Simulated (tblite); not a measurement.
Run report: C5H11Cl, geometry relaxation

The run: geometry relaxation of C5H11Cl. Method and program: GFN2-xTB geometry optimisation, gas phase (tblite 0.8.0).

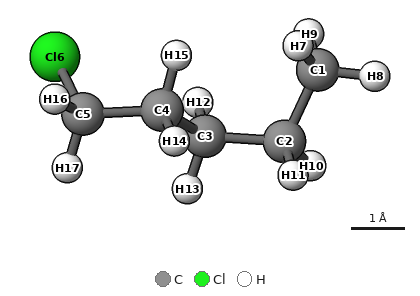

The starting structure (ball-and-stick view, seen at a tilt; atoms are numbered from 1 in the order of the input). Bond lengths as drawn: C–C 1.52 to 1.54 Å, C–Cl 1.78 Å and C–H 1.08 to 1.10 Å.

Input file
```
{"job": {"xc": "GFN2-xTB", "basis": "xTB", "kind": "relax"}, "charge": 0, "multiplicity": 1}
C     -2.139800    -0.260500     0.501500
C     -1.366700     0.678100    -0.417000
C      0.043800     0.147500    -0.751500
C      0.965100     0.073000     0.450400
C      2.405700    -0.274700     0.094700
Cl     2.551800    -1.916000    -0.581400
H     -1.689400    -0.329600     1.489000
H     -3.160600     0.125600     0.641100
H     -2.209600    -1.265800     0.074800
H     -1.928400     0.806100    -1.334700
H     -1.288300     1.660200     0.058900
H     -0.062400    -0.833400    -1.232300
H      0.471400     0.827400    -1.488200
H      0.969700     1.032200     0.973400
H      0.587900    -0.667300     1.175900
H      3.042100    -0.223000     0.987100
H      2.800600     0.432300    -0.651400
```

The first line tells a small driver script what to run in tblite; the rest is the geometry in Å.

Run on 1 CPU thread, shared host.

Launched with:
```bash
OMP_NUM_THREADS=1 python <driver script> task.json out
```

Output
```
step      E/eV     max force
  0    -567.89065    0.702
  1    -567.91030    0.219
  2    -567.91353    0.127
  3    -567.91678    0.083
  4    -567.91781    0.064
  5    -567.91861    0.054
  6    -567.91901    0.063
  7    -567.91941    0.061
  8    -567.91972    0.047
  9    -567.91998    0.035
 10    -567.91998    0.035
 11    -567.92010    0.035
 12    -567.92034    0.031
 13    -567.92041    0.029
 14    -567.92063    0.028
 15    -567.92074    0.027
 16    -567.92085    0.025
 17    -567.92095    0.022
 18    -567.92108    0.027
 19    -567.92118    0.024
 20    -567.92125    0.017
 21    -567.92129    0.013
 22    -567.92132    0.010
 23    -567.92134    0.010
 24    -567.92136    0.014
 25    -567.92138    0.012
 26    -567.92140    0.012
 27    -567.92143    0.012
 28    -567.92145    0.011
 29    -567.92148    0.013
 30    -567.92150    0.012
 31    -567.92152    0.015
 32    -567.92154    0.014
 33    -567.92156    0.010
 34    -567.92157    0.010
 35    -567.92159    0.009
 36    -567.92161    0.012
 37    -567.92163    0.015
 38    -567.92166    0.014
 39    -567.92169    0.013
 40    -567.92171    0.013
 41    -567.92174    0.012
 42    -567.92176    0.010
 43    -567.92178    0.009
 44    -567.92180    0.007
 45    -567.92181    0.007
 46    -567.92181    0.006
 47    -567.92182    0.007
 48    -567.92183    0.008
 49    -567.92185    0.008
 50    -567.92186    0.009
 51    -567.92187    0.011
 52    -567.92188    0.011
 53    -567.92190    0.009
 54    -567.92191    0.009
 55    -567.92193    0.010
 56    -567.92194    0.011
 57    -567.92196    0.009
 58    -567.92197    0.009
 59    -567.92199    0.010
 60    -567.92201    0.012
 61    -567.92204    0.016
 62    -567.92207    0.012
 63    -567.92209    0.007
 64    -567.92211    0.008
 65    -567.92212    0.009
 66    -567.92213    0.011
 67    -567.92214    0.009
 68    -567.92215    0.006
 69    -567.92216    0.006
 70    -567.92217    0.007
 71    -567.92218    0.008
 72    -567.92219    0.008
 73    -567.92220    0.009
 74    -567.92221    0.010
 75    -567.92223    0.013
 76    -567.92225    0.011
 77    -567.92226    0.012
 78    -567.92227    0.011
 79    -567.92229    0.009
 80    -567.92230    0.010
 81    -567.92231    0.008
 82    -567.92232    0.005
 83    -567.92232    0.004
 84    -567.92232    0.003
```

Trajectory as extended XYZ (Å, eV, eV/Å), 6 of the 12 frames kept, from step=0 to step=84
```
17
Properties=species:S:1:pos:R:3:forces:R:3 step=0 energy=-567.89065
C    -2.1398   -0.2605    0.5015   -0.5010   0.0280   0.0640
C    -1.3667    0.6781   -0.4170    0.4070  -0.2370   0.3810
C     0.0438    0.1475   -0.7515   -0.5860   0.1300  -0.3640
C     0.9651    0.0730    0.4504   -0.0350  -0.4040   0.5380
C     2.4057   -0.2747    0.0947    0.0790   0.4900   0.0440
Cl    2.5518   -1.9160   -0.5814   -0.0220   0.0660   0.0240
H    -1.6894   -0.3296    1.4890    0.0680  -0.0100  -0.0750
H    -3.1606    0.1256    0.6411    0.2870  -0.1800  -0.0660
H    -2.2096   -1.2658    0.0748    0.0490   0.2280   0.0680
H    -1.9284    0.8061   -1.3347   -0.0410  -0.0090  -0.2520
H    -1.2883    1.6602    0.0589    0.0610  -0.0510  -0.0180
H    -0.0624   -0.8334   -1.2323    0.1170   0.1250   0.1870
H     0.4714    0.8274   -1.4882    0.1490   0.0280  -0.0850
H     0.9697    1.0322    0.9734    0.0630   0.1030  -0.0900
H     0.5879   -0.6673    1.1759    0.1210   0.1200  -0.2930
H     3.0421   -0.2230    0.9871   -0.1030  -0.1440  -0.1650
H     2.8006    0.4323   -0.6514   -0.1110  -0.2810   0.1010
17
Properties=species:S:1:pos:R:3:forces:R:3 step=15 energy=-567.92074
C    -2.1457   -0.2601    0.5045    0.0010   0.0050  -0.0060
C    -1.3593    0.6718   -0.4106   -0.0050   0.0090   0.0010
C     0.0375    0.1537   -0.7541    0.0060  -0.0010   0.0130
C     0.9573    0.0758    0.4637    0.0050   0.0120   0.0140
C     2.3937   -0.2565    0.0976    0.0040   0.0010   0.0000
Cl    2.5250   -1.9026   -0.5821   -0.0130  -0.0080  -0.0080
H    -1.6831   -0.3317    1.4855    0.0030  -0.0020  -0.0090
H    -3.1581    0.1149    0.6376    0.0000  -0.0130  -0.0030
H    -2.2025   -1.2576    0.0743    0.0030   0.0040   0.0030
H    -1.9159    0.8039   -1.3409   -0.0010  -0.0110  -0.0090
H    -1.2738    1.6539    0.0606    0.0090   0.0030   0.0110
H    -0.0429   -0.8350   -1.2088    0.0010  -0.0050   0.0060
H     0.4850    0.8238   -1.4928    0.0090  -0.0060   0.0080
H     0.9650    1.0415    0.9758   -0.0060   0.0250   0.0000
H     0.5872   -0.6737    1.1641    0.0010  -0.0070  -0.0120
H     3.0397   -0.2339    0.9753    0.0020  -0.0120   0.0100
H     2.7838    0.4240   -0.6595   -0.0200   0.0060  -0.0170
17
Properties=species:S:1:pos:R:3:forces:R:3 step=30 energy=-567.92150
C    -2.1435   -0.2617    0.4999   -0.0070  -0.0050   0.0030
C    -1.3585    0.6744   -0.4112   -0.0010  -0.0010   0.0020
C     0.0389    0.1549   -0.7463    0.0070   0.0010  -0.0010
C     0.9577    0.0818    0.4719    0.0060   0.0020   0.0040
C     2.3898   -0.2568    0.0952    0.0020  -0.0040   0.0020
Cl    2.5039   -1.9031   -0.5903   -0.0040   0.0090   0.0030
H    -1.6824   -0.3322    1.4813    0.0040   0.0000   0.0030
H    -3.1592    0.1037    0.6319   -0.0080   0.0050  -0.0070
H    -2.1918   -1.2587    0.0683    0.0010  -0.0070  -0.0020
H    -1.9099    0.8035   -1.3451   -0.0070  -0.0020   0.0000
H    -1.2760    1.6565    0.0606    0.0030   0.0010   0.0040
H    -0.0405   -0.8368   -1.1947   -0.0030  -0.0020  -0.0030
H     0.4917    0.8192   -1.4865   -0.0010   0.0060  -0.0080
H     0.9680    1.0504    0.9790    0.0050   0.0050   0.0010
H     0.5885   -0.6658    1.1747    0.0020   0.0020  -0.0010
H     3.0440   -0.2411    0.9670    0.0020  -0.0030  -0.0010
H     2.7726    0.4238   -0.6658    0.0000  -0.0070   0.0020
17
Properties=species:S:1:pos:R:3:forces:R:3 step=53 energy=-567.92190
C    -2.1468   -0.2716    0.4956    0.0020   0.0040  -0.0030
C    -1.3598    0.6735   -0.4052    0.0050  -0.0010  -0.0020
C     0.0407    0.1623   -0.7425    0.0000   0.0020  -0.0010
C     0.9646    0.0968    0.4726   -0.0040   0.0010  -0.0010
C     2.3907   -0.2639    0.0933   -0.0030   0.0050   0.0010
Cl    2.4792   -1.9123   -0.5890    0.0000  -0.0050   0.0070
H    -1.6979   -0.3375    1.4833    0.0020  -0.0050  -0.0050
H    -3.1676    0.0850    0.6132   -0.0010   0.0000   0.0020
H    -2.1808   -1.2691    0.0631    0.0060   0.0040   0.0010
H    -1.9091    0.8081   -1.3399   -0.0010   0.0020   0.0070
H    -1.2805    1.6521    0.0750   -0.0070  -0.0040  -0.0020
H    -0.0344   -0.8305   -1.1898   -0.0020   0.0030   0.0040
H     0.4868    0.8287   -1.4854   -0.0010  -0.0010  -0.0010
H     0.9885    1.0727    0.9652    0.0040   0.0000   0.0000
H     0.5907   -0.6358    1.1883   -0.0040  -0.0040  -0.0030
H     3.0477   -0.2549    0.9631    0.0010  -0.0020  -0.0020
H     2.7808    0.4085   -0.6711    0.0030   0.0020  -0.0020
17
Properties=species:S:1:pos:R:3:forces:R:3 step=68 energy=-567.92215
C    -2.1408   -0.2818    0.4911   -0.0010  -0.0010   0.0000
C    -1.3609    0.6779   -0.4002   -0.0040   0.0000  -0.0020
C     0.0404    0.1738   -0.7444   -0.0020   0.0020   0.0000
C     0.9660    0.1106    0.4691    0.0000  -0.0030   0.0000
C     2.3874   -0.2713    0.0934    0.0030   0.0020   0.0000
Cl    2.4573   -1.9319   -0.5619   -0.0020   0.0010   0.0050
H    -1.6933   -0.3522    1.4790   -0.0010  -0.0020   0.0000
H    -3.1659    0.0621    0.6095    0.0020   0.0040   0.0020
H    -2.1622   -1.2758    0.0501   -0.0020  -0.0010  -0.0010
H    -1.9130    0.8204   -1.3317   -0.0020  -0.0010  -0.0050
H    -1.2859    1.6513    0.0903    0.0000  -0.0010   0.0000
H    -0.0338   -0.8195   -1.1905    0.0040   0.0020   0.0000
H     0.4818    0.8407   -1.4894    0.0010   0.0040   0.0040
H     1.0018    1.0906    0.9530    0.0010  -0.0030  -0.0040
H     0.5837   -0.6113    1.1913    0.0010  -0.0010   0.0040
H     3.0451   -0.2561    0.9625    0.0040  -0.0020   0.0010
H     2.7851    0.3845   -0.6813   -0.0020   0.0010  -0.0050
17
Properties=species:S:1:pos:R:3:forces:R:3 step=84 energy=-567.92232
C    -2.1395   -0.2895    0.4874   -0.0010  -0.0010   0.0000
C    -1.3628    0.6780   -0.3983   -0.0020  -0.0010   0.0010
C     0.0420    0.1841   -0.7430    0.0000   0.0000   0.0010
C     0.9685    0.1190    0.4698    0.0020   0.0000   0.0010
C     2.3859   -0.2766    0.0922    0.0010  -0.0020  -0.0010
Cl    2.4407   -1.9486   -0.5351    0.0000   0.0020   0.0010
H    -1.6892   -0.3678    1.4735   -0.0010  -0.0010  -0.0010
H    -3.1641    0.0536    0.6117    0.0010   0.0010   0.0010
H    -2.1622   -1.2800    0.0386    0.0000   0.0000  -0.0010
H    -1.9144    0.8213   -1.3302    0.0000   0.0010  -0.0010
H    -1.2945    1.6497    0.0968    0.0020  -0.0010   0.0000
H    -0.0253   -0.8068   -1.1954   -0.0010  -0.0020   0.0020
H     0.4805    0.8585   -1.4831   -0.0010   0.0010   0.0000
H     1.0130    1.1011    0.9483    0.0010   0.0010   0.0010
H     0.5827   -0.5962    1.1968    0.0000   0.0000  -0.0010
H     3.0497   -0.2516    0.9565   -0.0010   0.0010   0.0000
H     2.7821    0.3636   -0.6963   -0.0010   0.0000   0.0000
```

Results in brief

| quantity | value |
| --- | --- |
| outcome | converged |
| total energy | −567.9223 eV |
| peak memory | 0.18 GiB |

Cost: the GFN2-xTB geometry optimisation behind this (17 atoms in its input) took 0.43 s (wall time) on one thread of Arm Neoverse V1. The machine was shared with other jobs, which can slow a run.
